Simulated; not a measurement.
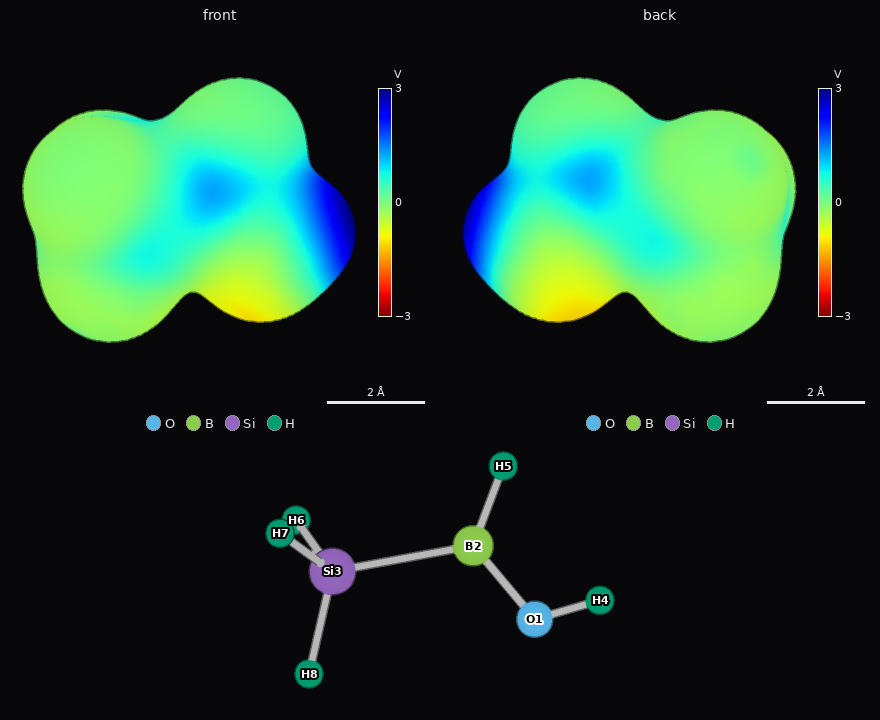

BH$_{5}$OSi (SMILES OB[SiH3]). The molecular electrostatic potential painted on the density surface at 0.002 e/bohr³, seen from the front and from behind; the colour scale runs from red (negative) to blue (positive). The bare structure is drawn below in the same view.

Geometry: PBE0-D4/def2-TZVP.

Level of theory: RKS PBE0-D4/def2-TZVPP.

```yaml
atoms:
  - { symbol: O, position_ang: [-1.3708, 0.2013, -1.1934] }
  - { symbol: B, position_ang: [-0.3172, 0.6390, -0.4708] }
  - { symbol: Si, position_ang: [0.6744, -0.6579, 0.7304] }
  - { symbol: H, position_ang: [-1.7789, 0.8844, -1.7339] }
  - { symbol: H, position_ang: [0.0140, 1.7957, -0.5558] }
  - { symbol: H, position_ang: [0.6419, -0.1622, 2.1370] }
  - { symbol: H, position_ang: [2.1087, -0.7187, 0.3250] }
  - { symbol: H, position_ang: [0.1200, -2.0389, 0.7056] }
```

**Describe the electrostatic potential map.**

The most negative region (about −1.1 V, or −25 kcal/mol for a unit charge) lies over O1, the most positive (about +2.9 V, or +67 kcal/mol for a unit charge) over H4. O1 is a likely acceptor of a hydrogen bond.

Run time: the PBE0-D4/def2-TZVPP single point behind this (8 atoms in its input) needed 1.9 s of wall time on 2 threads of Arm Neoverse V1. Command: `dft run in.yaml --threads 2 --pin off --events-out ev --progress --plain --max-ram 4352MiB`. The host was shared, and the program was a development build.
